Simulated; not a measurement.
# CH₃Cl (triplet): inputs that go wrong at distance Cl1–H2 along a hydrogen transfer = 1.455 Å

1 input is run for CH₃Cl (triplet) as typed; the log has to tell whether the result can be used and what must change.

Computed with an electronic-structure code, Gaussian basis. Level: the settings change from run to run.

3 further runs of the same task are left out: 3 that didn't finish.

## (1) The geometry

The geometry derives from fragments relaxed apart (PBE0/def2-TZVP) and kept rigid, so it is no stationary point. A hydrogen atom is moved between rigid fragments.

5 atoms, charge 0, spin multiplicity 3.

Atoms are counted from 1 here; the program's logs count them from 0.

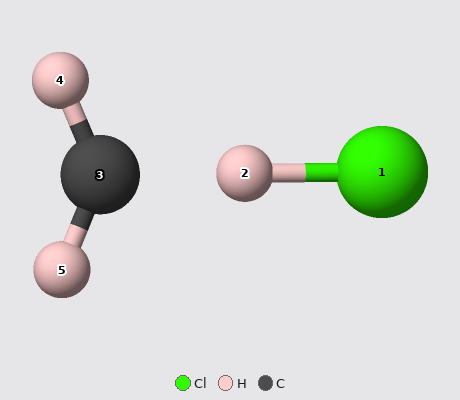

The geometry (chlorine green, hydrogen pink, carbon dark grey); atoms are numbered from 1 in the order of the file.

## (2) Try 1

in.yaml reads:

```yaml
crystal:
  periodic: [false, false, false]
  atoms:
    - {symbol: Cl, position_ang: [-0.875453, 0.000000, 0.000000]}
    - {symbol: H, position_ang: [0.579547, 0.000000, 0.000000]}
    - {symbol: C, position_ang: [2.111547, 0.000000, 0.000000]}
    - {symbol: H, position_ang: [2.526015, 0.000000, 0.996161]}
    - {symbol: H, position_ang: [2.526015, 0.000000, -0.996161]}
basis:
  gaussian: {orbitals: cc-pVDZ}
correlation: {active_space: {window: {electrons: 4, orbitals: 4}}}
scf: {lower_state_search: light}
magnetization: {spin_polarized: true, initial_magnetization: 2}
```

The run is started by

```sh
> dft run in.yaml --threads 1 --pin off --events-out ev --progress --plain --max-ram 2393MiB
```

Log:

```text
Error: invalid value for `correlation.active_space`: it starts from restricted Hartree–Fock orbitals; set hamiltonian.xc: hf without magnetization.spin_polarized
```

Run time: 0.03 s. Hardware: 1 thread of Arm Neoverse V2, shared host.

Diagnosis: The run was refused. An active space is asked on unrestricted orbitals. Cure: drop spin_polarized: true.

## (3) Summary

```tsv
try	level	ended	cause	time
1	CASSCF(4,4)/cc-pVDZ	refused	an active space is asked on unrestricted orbitals	0.03 s
```

1 refused.
